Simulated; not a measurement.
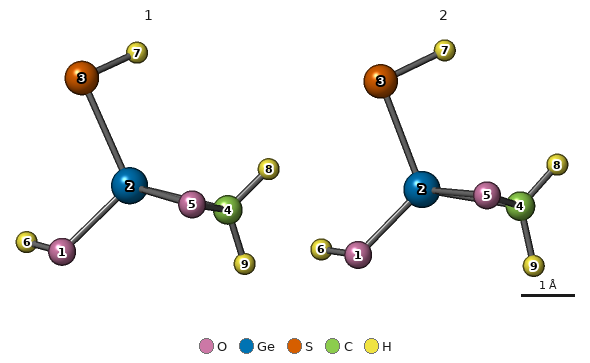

Two geometries of CH$_{4}$GeO$_{2}$S (coarse preliminary run), drawn at one scale. One is the start of a relaxation, the other its converged end. The picture is a ball-and-stick view, seen face on.

Theory: RKS PBE-D4/def2-SVP. (force threshold 0.03 eV/Å; at most 200 steps)

Which of the two is the end point?

Answer. Structure 1 is the relaxed one. The start comes from a force field. The largest move after the best rigid fit is that of H7, 0.36 Å. By element the largest moves are H 0.36 Å, O 0.22 Å, Ge 0.18 Å, S 0.10 Å, C 0.10 Å. Among the contacts that change: C4–O5 1.368 → 1.452 Å, S3–H7 1.414 → 1.363 Å, C4–H9 1.159 → 1.111 Å, Ge2–S3 2.189 → 2.231 Å. Bond angles that change, for instance: S3–Ge2–O5 106.1° → 117.7°, H8–C4–H9 123.9° → 112.8°, O5–C4–H9 106.2° → 115.7°. Over 12 accepted moves (13 points after the start) the energy falls by 0.439 eV. Largest force component: 2.3 eV/Å at the start, 0.02 eV/Å at the end. The line search rejected the trial step at point 4 of the run, counted from 0. The forces were under the threshold at step 8 (counted from 0), but the run went on from there. The run took 19 s on 4 threads of Arm Neoverse V1 (shared host).
